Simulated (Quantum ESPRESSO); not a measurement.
# Electron bands of BP

A single layer of BP with a hexagonal cell, flat; a = 3.213 Å in the plane. The plot shows bands calculated in Quantum ESPRESSO with the PBE functional (a plane-wave cutoff of 925 eV). Dots are the computed points. Zero is the top of the valence band.

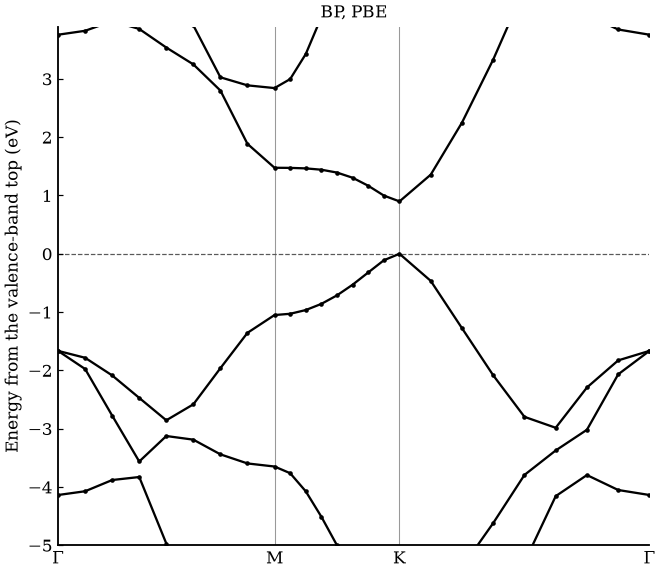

## Read from the plot

1. Where on the path is the highest filled state?
2. Where is the bottom of the conduction band?
3. Is the gap on this path direct, and how large is it?

## Answers

1. At K.
2. At K.
3. Direct, 0.90 eV.

Gaps from PBE tend to fall short of measured ones, often by a third or more.

Wall times in the study that this comes from, which may hold more runs than are used here (Quantum ESPRESSO's pw.x, PBE, BP, 2 atoms, cutoff 68 Ry), all on 4 MPI ranks of Arm Neoverse V1, shared host:

| run | k-mesh | wall time |
| --- | --- | --- |
| SCF | 12×12×1 | 6.7 s |
| bands at fixed density | – | 4.5 s |

Each time is that of one step. Some steps read the files of earlier runs, which need not all be listed here.

[This study's Quantum ESPRESSO runs used version 7.5.]
